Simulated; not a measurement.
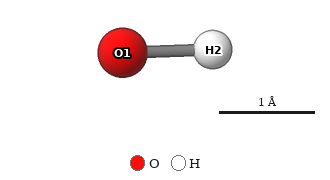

Fig. 1: The input geometry (ball-and-stick view, seen at an oblique angle; atoms are numbered from 1 in the order of the input). Bond lengths as drawn: H–O 0.96 Å.

# HO: geometry relaxation

System: HO, multiplicity 2.
Method: B3LYP/def2-SVP, UKS.

Figures and captions count atoms from 1; the log counts them from 0 in places.

The program's output:
```
The last accepted step is kept in runs//last_step.txt (removed where the run ends without a failure and the disk answers)
Functional definition: B3LYP
  name "B3LYP"
  parameter a0 = 0.2
  parameter ax = 0.72
  parameter ac = 0.81
  exchange = (1 - a0 - ax)*slater_x + ax*b88_x + a0*exact_x
  correlation = (1 - ac)*vwn_rpa_c + ac*lyp_c
191 factors; integrals over basis functions are off by at most 2.9e-4 eV
mean field evaluation 1: about -2057.9251 eV, gradient 1.7e1 eV
mean field evaluation 2: about -2057.6928 eV, gradient 1.9e1 eV
mean field evaluation 4: about -2059.0037 eV, gradient 4.4e-2 eV
mean field evaluation 8: about -2059.0027 eV, gradient 3.0e-4 eV
mean field -2059.00270838 eV, -75.6669538907 hartree, gradient 6.4e-5 eV, S^2 0.751758; 0 other end points of the search recorded, 0 dependent functions left out
the calculation of the forces begins
reference -2059.00280051 eV, -75.6669572765 hartree; 5, 4 occupied and 14, 15 virtual orbitals, 191 factors
relax step   1: F+E_penalty+E_count = -2059.00270838 eV  Δ(F+E_penalty+E_count) = +0.000e0 eV  max|allowed force component| = 1.094e0 eV/Å  Δτ_max = 0.0000 Å  (22 SCF iters, accepted)
these checks for a lower state are left out or cut short: starts, cluster_reference, orbital_swaps, neighbouring_geometries, increment
191 factors; integrals over basis functions are off by at most 3.1e-4 eV
mean field evaluation 16: about -2059.0148 eV, gradient 4.2e-6 eV
mean field -2059.01481270 eV, -75.6673987165 hartree, gradient 4.2e-6 eV, S^2 0.751818; 0 other end points of the search recorded, 0 dependent functions left out
the calculation of the forces begins
reference -2059.01490602 eV, -75.6674021458 hartree; 5, 4 occupied and 14, 15 virtual orbitals, 191 factors
relax step   2: F+E_penalty+E_count = -2059.01481270 eV  Δ(F+E_penalty+E_count) = -1.210e-2 eV  max|allowed force component| = 2.634e-1 eV/Å  Δτ_max = 0.0085 Å  (23 SCF iters, accepted)
these checks for a lower state are left out or cut short: starts, cluster_reference, orbital_swaps, neighbouring_geometries, increment
191 factors; integrals over basis functions are off by at most 3.2e-4 eV
mean field -2059.01562035 eV, -75.6674283971 hartree, gradient 1.0e-5 eV, S^2 0.751839; 0 other end points of the search recorded, 0 dependent functions left out
the calculation of the forces begins
reference -2059.01571414 eV, -75.6674318435 hartree; 5, 4 occupied and 14, 15 virtual orbitals, 191 factors
relax step   3: F+E_penalty+E_count = -2059.01562035 eV  Δ(F+E_penalty+E_count) = -8.076e-4 eV  max|allowed force component| = 1.386e-2 eV/Å  Δτ_max = 0.0028 Å  (23 SCF iters, accepted)
these checks for a lower state are left out or cut short: starts, cluster_reference, orbital_swaps, neighbouring_geometries, increment
191 factors; integrals over basis functions are off by at most 3.2e-4 eV
mean field -2059.01562265 eV, -75.6674284816 hartree, gradient 2.7e-5 eV, S^2 0.751840; 0 other end points of the search recorded, 0 dependent functions left out
the calculation of the forces begins
reference -2059.01571646 eV, -75.6674319291 hartree; 5, 4 occupied and 14, 15 virtual orbitals, 191 factors
relax step   4: F+E_penalty+E_count = -2059.01562265 eV  Δ(F+E_penalty+E_count) = -2.301e-6 eV  max|allowed force component| = 1.707e-4 eV/Å  Δτ_max = 0.0002 Å  (17 SCF iters, accepted)
191 factors; integrals over basis functions are off by at most 3.2e-4 eV
mean field evaluation 32: about -2057.6572 eV, gradient 1.9e1 eV
```

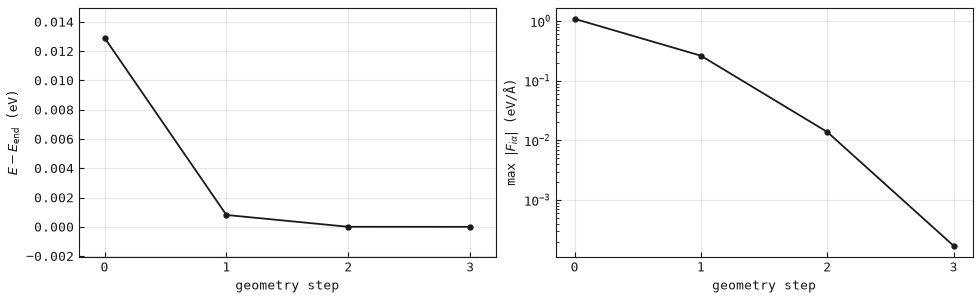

Fig. 2: Progress of the relaxation, step by step (the first geometry is step 0 here and step 1 in the log). The largest moves after the best rigid fit, 0.011 Å, are those of O1 and H2. By element the largest moves are H 0.011 Å, O 0.011 Å. Among the contacts that change: O1–H2 0.958 → 0.981 Å. Over 3 geometry steps the energy falls by 0.013 eV. The largest force component goes from 1.1 to 0.00017 eV/Å. (Atoms are counted from 1 in the order of the input.)

```
mean field -2059.01562265 eV, -75.6674284816 hartree, gradient 2.7e-5 eV, S^2 0.751840; 1 other end points of the search recorded, 0 dependent functions left out
the calculation of the forces begins
reference -2059.01571646 eV, -75.6674319291 hartree; 5, 4 occupied and 14, 15 virtual orbitals, 191 factors
Total energy: -2059.01571646 eV, -75.6674319291 hartree
Atom 0 at    -0.511788     0.408631     1.488143 Å, force     0.000057    -0.000171    -0.000021 eV/Å
Atom 1 at    -0.822402     1.332159     1.601357 Å, force    -0.000057     0.000171     0.000021 eV/Å
Dipole moment:    -0.113313     0.336906     0.041300 e Å
```

Trajectory as extended XYZ (Å, eV, eV/Å), 4 frames, from step=1 to step=4:
```
2
Properties=species:S:1:pos:R:3:forces:R:3 step=1 energy=-2059.00271
O    -0.5154    0.4194    1.4895    0.3680  -1.0943  -0.1341
H    -0.8188    1.3214    1.6000   -0.3680   1.0943   0.1341
2
Properties=species:S:1:pos:R:3:forces:R:3 step=2 energy=-2059.01481
O    -0.5127    0.4114    1.4885    0.0886  -0.2634  -0.0323
H    -0.8215    1.3294    1.6010   -0.0886   0.2634   0.0323
2
Properties=species:S:1:pos:R:3:forces:R:3 step=3 energy=-2059.01562
O    -0.5118    0.4088    1.4882    0.0047  -0.0139  -0.0017
H    -0.8224    1.3320    1.6013   -0.0047   0.0139   0.0017
2
Properties=species:S:1:pos:R:3:forces:R:3 step=4 energy=-2059.01562
O    -0.5118    0.4086    1.4881    0.0001  -0.0002   0.0000
H    -0.8224    1.3322    1.6014   -0.0001   0.0002   0.0000
```

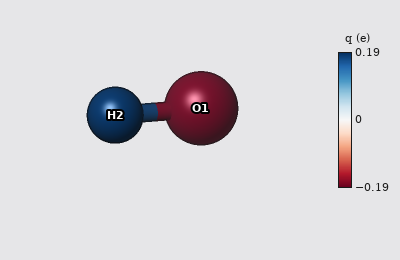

Fig. 3: Mulliken charges, as the colour of each atom (ball-and-stick view, seen at an oblique angle; atoms are numbered from 1 in the order of the input). By element: O −0.18 and H +0.18 e.

This output came from the following input.

Input:
```yaml
basis:
  gaussian: {orbitals: def2-SVP}
crystal:
  periodic: [false, false, false]
  atoms:
    - symbol: O
      position_ang: [-0.515400, 0.419370, 1.489460]
    - symbol: H
      position_ang: [-0.818790, 1.321420, 1.600040]
relax: {}
magnetization: {spin_polarized: true, initial_magnetization: 1}
hamiltonian: {xc: {name: B3LYP}}
```

Command:
```bash
dft run molecule.yaml --threads 1 --pin off --max-ram 3480MiB --events-out events.jsonl --progress --plain --runs-dir runs
```

Summary:

| quantity | value |
| --- | --- |
| outcome | converged |
| total energy | −75.667432 hartree |
| basis functions | 19 |
| largest force | 0.000 eV/Å |
| ⟨S²⟩ | 0.752 |
| SCF solution under orbital rotations | stable |
| dipole moment | 1.72 D |
| hardware | 1 thread of Intel Xeon (Granite Rapids), 192 GiB of memory available, shared host |
| wall time | 0.85 s |
| peak memory | 0.098 GiB |
